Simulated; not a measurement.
# What ZrPbO3 (model cell, started as cubic perovskite with Zr in the octahedra) distorts into, part 2 of 2

Which phase does ZrPbO3 (model cell, started as cubic perovskite with Zr in the octahedra) fall into along its unstable mode, and how much energy does it gain?

DFT PBEsol, scalar-relativistic, plane waves, PAW; PAW set soft_1.

So far, highest frequency on the path or at a solved wavevector (cm⁻¹): step 2 (phonons on a q mesh) 834. Also lowest frequency on the path (cm⁻¹): step 2 -182.

## Step 5: Energy along the mode, all amplitudes (two of the runs are shown above)

An imaginary frequency means negative curvature, so the energy should fall and then rise again as anharmonic terms take over.

Numbers from this step:

- depth at the lowest point sampled: 27.52 meV/atom
- largest atomic shift at that point: 0.45 Å

The energy from the parent by largest atomic shift:

| largest atomic shift (Å) | energy from the parent (meV/atom) |
| --- | --- |
| 0.000 | 0 |
| 0.040 | -0.585 |
| 0.080 | -2.29 |
| 0.140 | -6.67 |
| 0.220 | -14.6 |
| 0.320 | -24.4 |
| 0.450 | -27.5 |
| 0.600 | 0.066 |

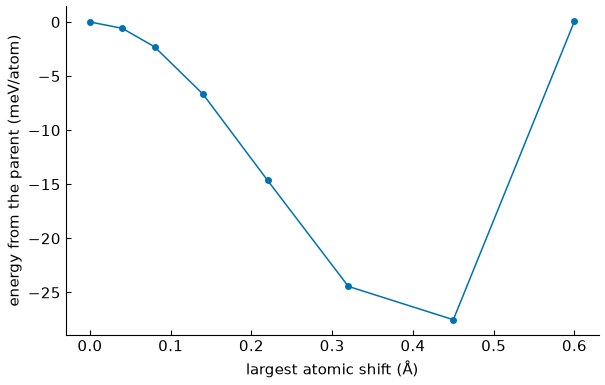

Energy from the parent, plotted against largest atomic shift.

Displacement at unit largest shift by atom:

| atom | x (Å) | y (Å) | z (Å) | size |
| --- | --- | --- | --- | --- |
| Pb1 | 0.00 | 0.00 | 0.00 | 0.00 |
| Pb2 | 0.00 | 0.00 | 0.00 | 0.00 |
| Zr3 | 0.00 | 0.00 | 0.00 | 0.00 |
| Zr4 | 0.00 | 0.00 | 0.00 | 0.00 |
| O5 | 0.00 | 1.00 | 0.00 | 1.00 |
| O6 | 0.00 | -1.00 | 0.00 | 1.00 |
| O7 | 0.00 | 0.00 | -1.00 | 1.00 |
| O8 | 0.00 | 0.00 | 1.00 | 1.00 |
| O9 | 0.00 | 0.00 | 0.00 | 0.00 |
| O10 | 0.00 | 0.00 | 0.00 | 0.00 |

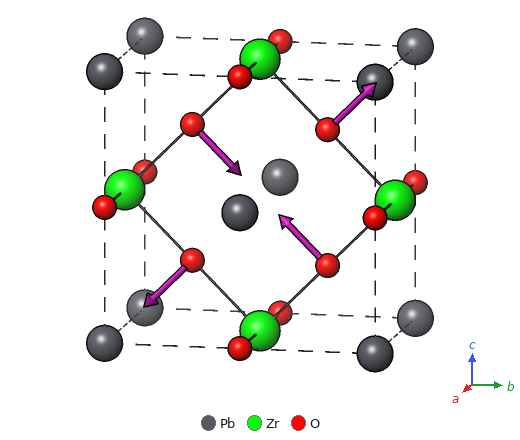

Displacement at unit largest shift as arrows, the longest 1 Å. Some periodic images of atoms are drawn too.

The lowest of the steps tried is at 0.45 Å, 27.5 meV/atom below the parent; the bottom of the well need not coincide with a step.

## Step 6: Relaxing from the distorted cell

Starting from the lowest point found, all atoms and the cell are let go, so that strain and other modes of the same symmetry can join in.

File input.yaml:

```yaml
crystal:
  lattice:
    - [-4.1411122054, 0.0, 0.0]
    - [0.0, -4.1411122054, -4.1411122054]
    - [0.0, -4.1411122054, 4.1411122054]
  atoms:
    - { symbol: Pb, position: [0.0, 0.5, 0.5] }
    - { symbol: Pb, position: [0.0, 0.0, 0.0] }
    - { symbol: Zr, position: [0.5, 0.0, 0.5] }
    - { symbol: Zr, position: [0.5, 0.5, 0.0] }
    - { symbol: O, position: [0.5, 0.1956667705, 0.1956667705] }
    - { symbol: O, position: [0.5, 0.8043332295, 0.8043332295] }
    - { symbol: O, position: [0.5, 0.3043332295, 0.6956667705] }
    - { symbol: O, position: [0.5, 0.6956667705, 0.3043332295] }
    - { symbol: O, position: [0.0, 0.0, 0.5] }
    - { symbol: O, position: [0.0, 0.5, 0.0] }
kpoints:
  mp_grid: { grid: [8, 6, 6] }
hamiltonian:
  xc: pbesol
  pseudopotentials: { kind: paw, paw: { folder: soft_1 }, xc_functional: pbe }
scf:
  occupations: { method: fixed }
output:
  forces: true
  stress: true
  eigenvalues: true
relax:
  adjacent_minimum: "off"
  f_tol: 0.002
  max_steps: 120
  cell: { stress_tol: 0.03 }
```

On the command line:

```console
$ dft run input.yaml --threads 8 --pin off --max-ram 16384MiB --backend cpu --events-out ev --progress --plain --runs-dir out
```

Numbers of over 12 decimals in the logs are rounded to 6 here.

The program printed:

```text
[...]
Crystal: 10 atoms, lattice volume = 142.030 Å³
Basis set: ecut = 420 eV, 2729 PW (Γ), exchange–correlation on 60×80×80 points (8 copies of the dense FFT grid, shifted against one another)
Bands: 54, of which v1, the nominal top of the filled ones, is band 44 counted from 1 (43 counted from 0)
Symmetry: 16 space group operations
[...]
k-points: 50 of 288
[...]
SCF iter   1: F=—  HF=-35148.450596 eV  |F-HF|=—  |Δ(HF+E_count)|=         —  Δρ=5.12e-2  dr2=6.29e0  ethr=3.10e-3  ⟨swp⟩=4.9  Hψ=8731  notcnv=0  defer=342
[...]
SCF iter   9: F=-35146.418568 eV  HF=-35146.418568 eV  |F-HF|=5.52e-9  |Δ(HF+E_count)|=   3.27e-7  Δρ=4.09e-6  dr2=2.84e-8  ethr=1.14e-10  ⟨swp⟩=12.4  Hψ=14826  notcnv=0
SCF 1 converged in 9 iterations: F = -35146.418568 eV  dr2 = 2.84e-8
[...]
relax step   1: F+E_penalty+E_count = -35146.41856837 eV  Δ(F+E_penalty+E_count) = +0.000e0 eV  max|allowed force component| = 1.270e-1 eV/Å  Δτ_max = 0.0000 Å  P = -2.508 GPa  Ω = 142.030 Å³  (9 SCF iters, dr2 threshold 1.00e-7 eV, accepted)
Crystal: 10 atoms, lattice volume = 138.410 Å³
Basis set: ecut = 420 eV, 2713 PW (Γ), exchange–correlation on 60×80×80 points (8 copies of the dense FFT grid, shifted against one another)
[...]
iter 1 solved again at ethr=3.04e-5 eV; its pass at ethr=3.10e-3 eV (dr2=2.68e-2 eV) is discarded
[...]
SCF iter   6: F=-35146.473197 eV  HF=-35146.473196 eV  |F-HF|=2.50e-7  |Δ(HF+E_count)|=   5.85e-7  Δρ=2.25e-5  dr2=6.63e-7  ethr=1.14e-9  ⟨swp⟩=11.4  Hψ=17806  notcnv=0
SCF 2 converged in 6 iterations: F = -35146.473197 eV  dr2 = 6.63e-7
relax step   2: F+E_penalty+E_count = -35146.47319669 eV  Δ(F+E_penalty+E_count) = -5.463e-2 eV  max|allowed force component| = 2.718e-2 eV/Å  Δτ_max = 0.0051 Å  P = +1.573 GPa  Ω = 138.410 Å³  energy of the carried Pulay correction = +7.484e-3 eV  (6 SCF iters, dr2 threshold 1.00e-6 eV, accepted)
Crystal: 10 atoms, lattice volume = 139.472 Å³
[...]
SCF iter   6: F=-35146.480319 eV  HF=-35146.480319 eV  |F-HF|=2.42e-8  |Δ(HF+E_count)|=   4.08e-8  Δρ=8.16e-6  dr2=7.32e-8  ethr=1.14e-9  ⟨swp⟩=4.3  Hψ=8418  notcnv=0
SCF 3 converged in 6 iterations: F = -35146.480319 eV  dr2 = 7.32e-8
relax step   3: F+E_penalty+E_count = -35146.48031927 eV  Δ(F+E_penalty+E_count) = -7.123e-3 eV  max|allowed force component| = 7.377e-3 eV/Å  Δτ_max = 0.0051 Å  P = +0.188 GPa  Ω = 139.472 Å³  energy of the carried Pulay correction = +5.269e-3 eV  (6 SCF iters, dr2 threshold 1.00e-6 eV, accepted)
[...]
relax step   4: F+E_penalty+E_count = -35146.48042318 eV  Δ(F+E_penalty+E_count) = -1.039e-4 eV  max|allowed force component| = 6.610e-4 eV/Å  Δτ_max = 0.0007 Å  P = +0.013 GPa  Ω = 139.599 Å³  energy of the carried Pulay correction = +5.005e-3 eV  (4 SCF iters, dr2 threshold 6.59e-7 eV, accepted)
[...]
relax step   5: F+E_penalty+E_count = -35146.47650347 eV  Δ(F+E_penalty+E_count) = +3.920e-3 eV  max|allowed force component| = 4.412e-4 eV/Å  Δτ_max = 0.0000 Å  P = -0.043 GPa  Ω = 139.599 Å³  stress off target by 8.16e-2 GPa  SCF on the basis re-selected at this cell (its energy is not comparable with the rows above)  (7 SCF iters)
[...]
relax step   6: F+E_penalty+E_count = -35146.47650942 eV  Δ(F+E_penalty+E_count) = -5.955e-6 eV  max|allowed force component| = 5.289e-3 eV/Å  Δτ_max = 0.0020 Å  P = -0.064 GPa  Ω = 139.597 Å³  energy of the carried Pulay correction = +5.582e-6 eV  (5 SCF iters, dr2 threshold 1.67e-8 eV, accepted)
[...]
relax step   7: F+E_penalty+E_count = -35146.47664374 eV  Δ(F+E_penalty+E_count) = -1.343e-4 eV  max|allowed force component| = 5.794e-5 eV/Å  Δτ_max = 0.0008 Å  P = +0.003 GPa  Ω = 139.547 Å³  energy of the carried Pulay correction = +1.099e-4 eV  (5 SCF iters, dr2 threshold 2.47e-8 eV, accepted)
[...]
SCF iter   5: F=-35146.476541 eV  HF=-35146.476541 eV  |F-HF|=1.46e-11  |Δ(HF+E_count)|=  8.73e-11  Δρ=1.96e-7  dr2=1.60e-11  ethr=1.00e-12  ⟨swp⟩=10.3  Hψ=15234  notcnv=0
SCF 8 converged in 5 iterations: F = -35146.476541 eV  dr2 = 1.60e-11
relax step   8: F+E_penalty+E_count = -35146.47654094 eV  Δ(F+E_penalty+E_count) = +1.028e-4 eV  max|allowed force component| = 5.374e-5 eV/Å  Δτ_max = 0.0000 Å  P = +0.002 GPa  Ω = 139.547 Å³  stress off target by 2.72e-3 GPa  SCF on the basis re-selected at this cell (its energy is not comparable with the rows above)  (5 SCF iters)
[...]
SCF converged after 5 iterations
Free energy (F): -35146.476541 eV
[...]
Internal energy: -35146.476541 eV  (E = F + TS)
E sigma→0 (E₀):  -35146.476541 eV
Fermi energy:    10.310274 eV
[...]
--- Forces (eV/Å), atoms counted from 1 ---
  atom   1  Pb     0.00000000     0.00000000    -0.00000000
  atom   2  Pb    -0.00000000     0.00000000    -0.00000000
  atom   3  Zr     0.00000000    -0.00000000    -0.00000000
  atom   4  Zr     0.00000000    -0.00000000     0.00000000
  atom   5  O     -0.00000000     0.00005374    -0.00000000
  atom   6  O     -0.00000000    -0.00005374     0.00000000
  atom   7  O      0.00000000    -0.00000000    -0.00005374
  atom   8  O     -0.00000000     0.00000000     0.00005374
  atom   9  O     -0.00000000    -0.00000000     0.00000000
  atom  10  O      0.00000000     0.00000000     0.00000000
  max |Σ_I F_I| component: 2.01e-18 eV/Å
--- Stress (GPa, compression-positive) ---
        0.002719       0.000000       0.000000
        0.000000       0.001666      -0.000000
        0.000000      -0.000000       0.001666
  P = ⅓ Tr σ = 0.0020 GPa (0.020 kbar)
--- Band table (eV; the first three rows and the last of 50) ---
  k-point 0: bands = [... 40 lower, 9.2684, 9.4269, 9.4269, 9.5842, 13.4162, 13.4162, 13.7977, 14.5638, ... 6 higher]
  k-point 1: bands = [... 40 lower, 9.1126, 9.2375, 9.2494, 9.7249, 13.5300, 13.5473, 13.9721, 14.2874, ... 6 higher]
  k-point 2: bands = [... 40 lower, 8.9889, 9.1614, 9.4548, 9.7964, 13.8240, 13.8711, 13.8986, 14.1750, ... 6 higher]
  k-point 49: bands = [... 40 lower, 9.0176, 9.0176, 9.9409, 9.9409, 13.4323, 13.4323, 15.3884, 15.3884, ... 6 higher]
--- Relaxed structure (6 steps of the walk, 6 accepted, 2 SCFs on fresh bases) ---
  F+E_penalty+E_count = -35146.47654094 eV   max|allowed force component| = 5.374e-5 eV/Å   (the final SCF, on the basis selected at the relaxed cell)
  cell:  # Å, volume = 139.5471 Å³
    - [-4.186264, 0, 0]
    - [0, -4.082556, -4.082556]
    - [0, -4.082556, 4.082556]
  atoms:
    - { symbol: Pb, position: [0, 0.500000, 0.500000] }
    - { symbol: Pb, position: [0, 0, 0] }
    - { symbol: Zr, position: [0.500000, 0.0, 0.500000] }
    - { symbol: Zr, position: [0.500000, 0.500000, 0.0] }
    - { symbol: O, position: [0.500000, 0.195618, 0.195618] }
    - { symbol: O, position: [0.500000, 0.804382, 0.804382] }
    - { symbol: O, position: [0.500000, 0.304382, 0.695618] }
    - { symbol: O, position: [0.500000, 0.695618, 0.304382] }
    - { symbol: O, position: [0, 0.0, 0.500000] }
    - { symbol: O, position: [0, 0.500000, 0.0] }
```

It took 23 s on 8 threads of Arm Neoverse V2, shared host; peak memory 0.82 GiB.

Step by step:

| step | energy less that of the first step (eV) | largest force component (eV/Å) | pressure (GPa) | volume (Å³) |
| --- | --- | --- | --- | --- |
| 1 | 0.0000 | 0.1270 | -2.51 | 142.03 |
| 2 | -0.0546 | 0.0272 | 1.57 | 138.41 |
| 3 | -0.0618 | 0.0074 | 0.19 | 139.47 |
| 4 | -0.0619 | 0.0007 | 0.01 | 139.60 |
| 5* | -0.0579 | 0.0004 | -0.04 | 139.60 |
| 6 | -0.0579 | 0.0053 | -0.06 | 139.60 |
| 7 | -0.0581 | 0.0001 | 0.00 | 139.55 |
| 8* | -0.0580 | 0.0001 | 0.00 | 139.55 |

Relaxation steps marked * repeat the geometry before them on a plane-wave basis chosen anew for their cell, so energy and pressure can jump there.

Forces are held to the 16 operations that the run works with; a distortion that breaks them can't arise in this run.

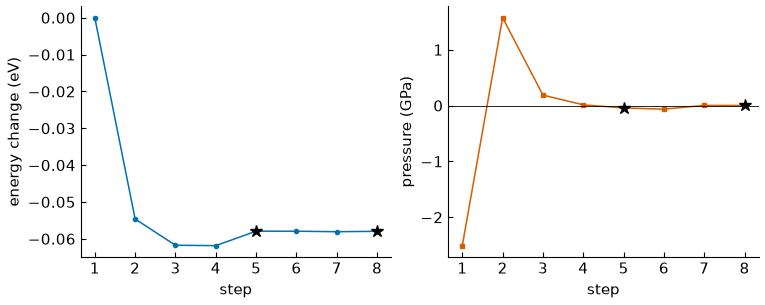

Energy and pressure along the relaxation. Stars mark steps on a basis chosen anew.

| cell as run | before | after | change |
| --- | --- | --- | --- |
| a (Å) | 4.141 | 4.186 | +1.1 % |
| b (Å) | 5.856 | 5.774 | -1.4 % |
| c (Å) | 5.856 | 5.774 | -1.4 % |
| volume (Å³/atom) | 14.20 | 13.95 | -1.7 % |

Final coordinates:

```cif
data_structure
_symmetry_space_group_name_H-M 'P 1'
_symmetry_Int_Tables_number 1
_cell_length_a 4.1863
_cell_length_b 5.7736
_cell_length_c 5.7736
_cell_angle_alpha 90.000
_cell_angle_beta 90.000
_cell_angle_gamma 90.000
_cell_volume 139.55
loop_
_atom_site_label
_atom_site_type_symbol
_atom_site_fract_x
_atom_site_fract_y
_atom_site_fract_z
_atom_site_occupancy
Pb1 Pb 0.00000 0.50000 0.50000 1
Pb2 Pb 0.00000 0.00000 0.00000 1
Zr3 Zr 0.50000 0.00000 0.50000 1
Zr4 Zr 0.50000 0.50000 0.00000 1
O5 O 0.50000 0.19562 0.19562 1
O6 O 0.50000 0.80438 0.80438 1
O7 O 0.50000 0.30438 0.69562 1
O8 O 0.50000 0.69562 0.30438 1
O9 O 0.00000 0.00000 0.50000 1
O10 O 0.00000 0.50000 0.00000 1
```

Numbers from this step:

```
pressure          : 0.002017 GPa
gap on the k-mesh : 2.038 eV
volume per atom   : 13.95 Å³
```

The distorted start has space group P4/mbm; the relaxation ends in P4/mbm.

## Step 7: The new phase in its own primitive cell

The relaxed structure is symmetrised, reduced to its primitive cell and relaxed tightly, as its phonons need.

File input.yaml:

```yaml
crystal:
  lattice:
    - [5.7736057565, 0.0, 0.0]
    - [0.0, 5.7736057565, 0.0]
    - [0.0, 0.0, 4.1862639822]
  atoms:
    - { symbol: Pb, position: [0.5, 0.0, 0.0] }
    - { symbol: Pb, position: [0.0, 0.5, 0.0] }
    - { symbol: Zr, position: [0.0, 0.0, 0.5] }
    - { symbol: Zr, position: [0.5, 0.5, 0.5] }
    - { symbol: O, position: [0.1956181689, 0.6956181689, 0.5] }
    - { symbol: O, position: [0.8043818311, 0.3043818311, 0.5] }
    - { symbol: O, position: [0.3043818311, 0.1956181689, 0.5] }
    - { symbol: O, position: [0.6956181689, 0.8043818311, 0.5] }
    - { symbol: O, position: [0.0, 0.0, 0.0] }
    - { symbol: O, position: [0.5, 0.5, 0.0] }
kpoints:
  mp_grid: { grid: [6, 6, 8] }
hamiltonian:
  xc: pbesol
  pseudopotentials: { kind: paw, paw: { folder: soft_1 }, xc_functional: pbe }
scf:
  occupations: { method: fixed }
output:
  forces: true
  stress: true
  eigenvalues: true
relax:
  adjacent_minimum: "off"
  f_tol: 0.001
  max_steps: 60
  cell: { stress_tol: 0.01 }
```

The program printed:

```text
[...]
Crystal: 10 atoms, lattice volume = 139.547 Å³
Basis set: ecut = 420 eV, 2729 PW (Γ), exchange–correlation on 80×80×60 points (8 copies of the dense FFT grid, shifted against one another)
Bands: 54, of which v1, the nominal top of the filled ones, is band 44 counted from 1 (43 counted from 0)
Symmetry: 16 space group operations
[...]
k-points: 50 of 288
[...]
- { symbol: Zr, position: [0.0, 0.0, 0.500000] }
    - { symbol: Zr, position: [0.5, 0.5, 0.500000] }
    - { symbol: O, position: [0.1956181689, 0.6956181689, 0.500000] }
    - { symbol: O, position: [0.8043818311, 0.3043818311, 0.500000] }
    - { symbol: O, position: [0.3043818311, 0.1956181689, 0.500000] }
    - { symbol: O, position: [0.6956181689, 0.8043818311, 0.500000] }
    - { symbol: O, position: [0.0, 0.0, 0.0] }
    - { symbol: O, position: [0.5, 0.5, 0.0] }
[key lines of the parts left out:]
SCF converged after 7 iterations
Free energy (F): -35146.476541 eV
Fermi energy:    10.310274 eV
P = ⅓ Tr σ = 0.0020 GPa (0.020 kbar)
```

It took 6.5 s on 8 threads; peak memory 0.8 GiB.

Little changed from the start: no atom moved by 0.005 Å and no cell edge by 0.1 %.

Numbers from this step:

| Item | Value |
| --- | --- |
| pressure | 0.002020 GPa |
| direct gap on mesh | 2.190 eV |

The largest force component left is 0.038 meV/Å and the pressure is 0.002 GPa, within the tolerances set. The cell now holds 13.95 Å³/atom.

## Step 8: The phases reached

The phases reached along the modes that were followed are set side by side.

Energies are those of the first relaxation, on the mesh of the frozen mode; space group, volume and gap are those of the last relaxation. Phases, by row:

| mode frozen in | space group | energy from parent (meV/atom) | volume (Å³/atom) | gap on mesh (eV) | lowest zone-centre optical mode (cm⁻¹) | largest shift (Å) |
| --- | --- | --- | --- | --- | --- | --- |
| parent | Pm-3m | 0 | 14.2 | 2.34 | – | – |
| q = (-0.5, -0.5, -0.5), 182i cm⁻¹ | I4/mcm | -37.59 | 13.93 | 2.046 | -97.2 | 0.456 |
| q = (-0.5, -0.5, -0.5), 182i cm⁻¹ | R-3c | -43.29 | 13.95 | 2.691 | -78.9 | 0.39 |
| q = (-0.5, -0.5, -0.5), 182i cm⁻¹ | Imma | -46.33 | 13.95 | 2.052 | -58.4 | 0.455 |
| q = (0, -0.5, -0.5), 177i cm⁻¹ | P4/mbm | -33.32 | 13.95 | 2.038 | – | 0.444 |

## Step 9: Outcome

| Quantity | Value |
| --- | --- |
| unstable mode of the parent | q = (0, -0.5, -0.5), 177i cm⁻¹ |
| depth at the lowest point sampled | 27.5 meV/atom |
| largest atomic shift at that point | 0.45 Å |
| space group reached (within 0.01 Å) | P4/mbm |
| energy gained over the parent (first relaxation, on the mesh of the frozen mode) | 33.3 meV/atom |
| volume per atom, phase reached | 14.0 Å³ |
| gap on the k-mesh, phase reached | 2.04 eV |

Along this mode the structure falls into P4/mbm, 33.3 meV/atom below the parent. At the parent's cell the well is 27.52 meV/atom deep on the steps tried, with its lowest point at a shift of 0.45 Å. Relaxing atoms and cell changes the gain by +5.80 meV/atom against the lowest step (energies at zero smearing). The modes of the phase reached were not computed on this path. Of the 4 patterns followed to their end from this parent, this one ends 13.0 meV/atom above the lowest, Imma. Each path keeps the symmetry of its pattern, so a lower phase may lie along a pattern not tried. The q mesh stands for a supercell only 8.3 Å across, so branches between the solved wavevectors are rough. Spin-orbit coupling is left out, which can matter for the heavy elements here. The PAW files were made for PBE and serve the other functionals too. The starting cell was built on a prototype and not taken from a measurement, so the phase need not exist.

[Logs are printed without paths, hosts, clocks, repeated set-up lines and the standing remarks that a program may print on its own settings, such as how far it seeks lower states.]

[Hosts, paths, dates, database ids (printed as entryN), source tags and the programs' standing remarks are cut or masked in the printed files.]
